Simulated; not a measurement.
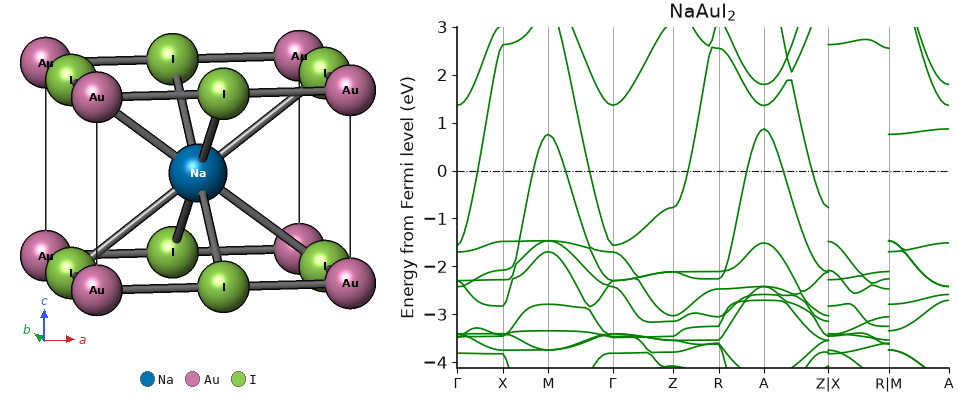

Band structure of NaAuI$_{2}$, space group P4/mmm (No. 123), 4 atoms in the cell, beside the structure. Method: DFT PBE, scalar-relativistic, plane waves, PAW, no spin polarisation, 8×8×12 k mesh, Gaussian smearing of 0.1 eV. Energies are counted from the Fermi level.

A metal: 2 bands cross the Fermi level along this path. Bands cross the Fermi level on Γ–X, X–M, M–Γ, Z–R, R–A and A–Z, and not on Γ–Z, X–R and M–A. At Γ the nearest levels lie 1.56 eV below and 1.36 eV above the Fermi level.

The structure is an invented one, so it need not be a known or stable phase. Spin-orbit coupling is left out, which matters for Au.

The PBE single point behind this (4 atoms in its input) took 1.9 min (wall time) on one thread of Arm Neoverse V1, with a peak memory of 0.86 GiB. The host was shared, so the time is rough. The program was a development build.
